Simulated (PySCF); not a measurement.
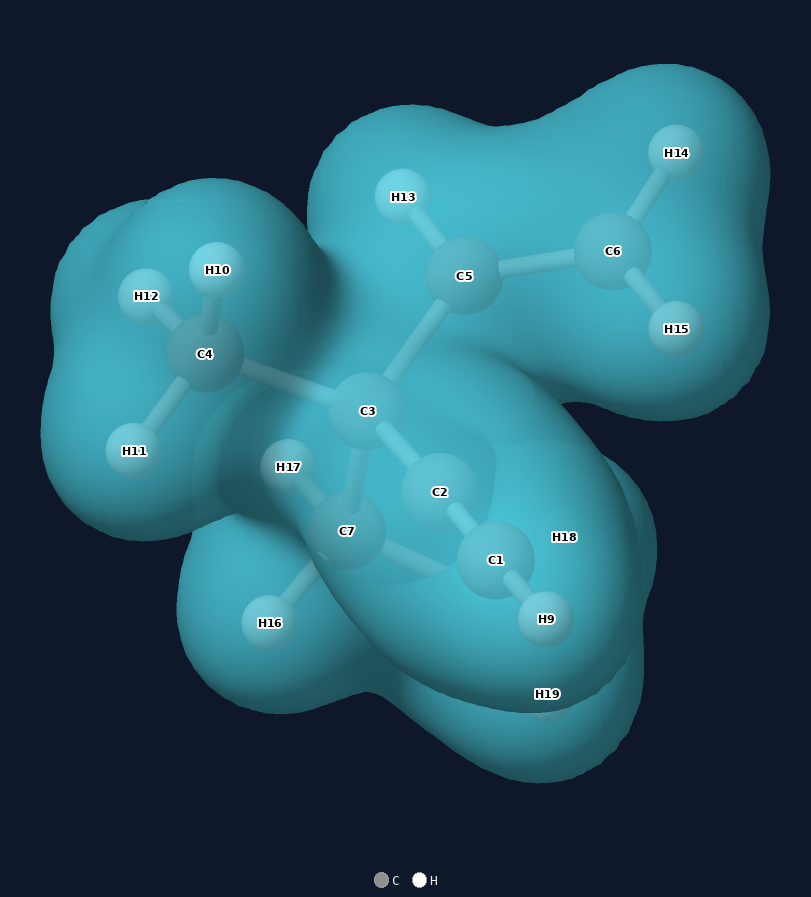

Figure 1: C8H11 (doublet). Isosurface of the total electron density at 0.1 e/Å³ (cyan), seen at a tilt.

Geometry: GFN2-xTB.

Computed with PySCF, UKS B3LYP, pcH-1 on C H, non-relativistic, mean-field spin-orbit, GIAO.

```yaml
atoms:
  - { symbol: C, position_ang: [0.5737, 0.7218, 2.4066] }
  - { symbol: C, position_ang: [0.2237, 0.2343, 1.3709] }
  - { symbol: C, position_ang: [-0.1868, -0.3990, 0.1311] }
  - { symbol: C, position_ang: [-0.8337, -1.7520, 0.4560] }
  - { symbol: C, position_ang: [-1.1496, 0.4532, -0.6488] }
  - { symbol: C, position_ang: [-1.3716, 1.7378, -0.4443] }
  - { symbol: C, position_ang: [1.0978, -0.6528, -0.7592] }
  - { symbol: C, position_ang: [1.8204, 0.5723, -1.0979] }
  - { symbol: H, position_ang: [0.8745, 1.1601, 3.3110] }
  - { symbol: H, position_ang: [-1.7252, -1.5996, 1.0617] }
  - { symbol: H, position_ang: [-0.1424, -2.3810, 1.0129] }
  - { symbol: H, position_ang: [-1.1167, -2.2680, -0.4594] }
  - { symbol: H, position_ang: [-1.6579, -0.0723, -1.4475] }
  - { symbol: H, position_ang: [-2.0636, 2.2965, -1.0517] }
  - { symbol: H, position_ang: [-0.8711, 2.2800, 0.3406] }
  - { symbol: H, position_ang: [1.7373, -1.3295, -0.1865] }
  - { symbol: H, position_ang: [0.7516, -1.1607, -1.6627] }
  - { symbol: H, position_ang: [1.5278, 1.1596, -1.9468] }
  - { symbol: H, position_ang: [2.5017, 1.0085, -0.3933] }
```

What does this surface tell about the bonding?

At this value the surface is in one piece. It bridges the sampled C–C (1.20 Å), C–H (1.05 Å) and C–C (1.32 Å) contacts, where the density stays above the isovalue. On the grid the lowest density along these lines, outside the cores, is 2.8 e/Å³ (C–C, 1.20 Å), 2 e/Å³ (C–H, 1.05 Å) and 2.4 e/Å³ (C–C, 1.32 Å).

Run time: the PySCF run behind this (19 atoms in its input) took 96 s of wall time on one thread of Arm Neoverse V2, with a peak memory of 1 GiB. The host was shared with other jobs, which can slow a run.
